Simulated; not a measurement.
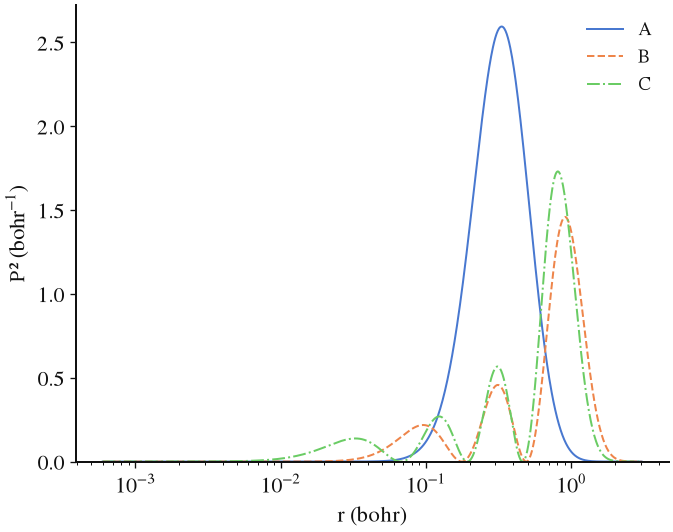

System: the Po¹⁴⁺ ion, configuration [Xe] 4f13 5d3 (high spin). Computed with the in-house radial solver: scalar-relativistic Kohn-Sham, r2SCAN, spin-polarised, spherical densities, finite nucleus.

The plot shows the radial probability densities P² of 4f up, 5d up and 5p up.

**Which curve belongs to which orbital?**

A is 4f up; B is 5d up; C is 5p up. 4f up: outer maximum at 0.332 bohr, ⟨r⟩ = 0.417 bohr, 0 nodes, eigenvalue −456.8 eV; 5p up: outer maximum at 0.808 bohr, ⟨r⟩ = 0.852 bohr, 3 nodes, eigenvalue −361.6 eV; 5d up: outer maximum at 0.906 bohr, ⟨r⟩ = 0.966 bohr, 2 nodes, eigenvalue −274.0 eV.

The run behind this took 0.36 s on one thread (processor not recorded).
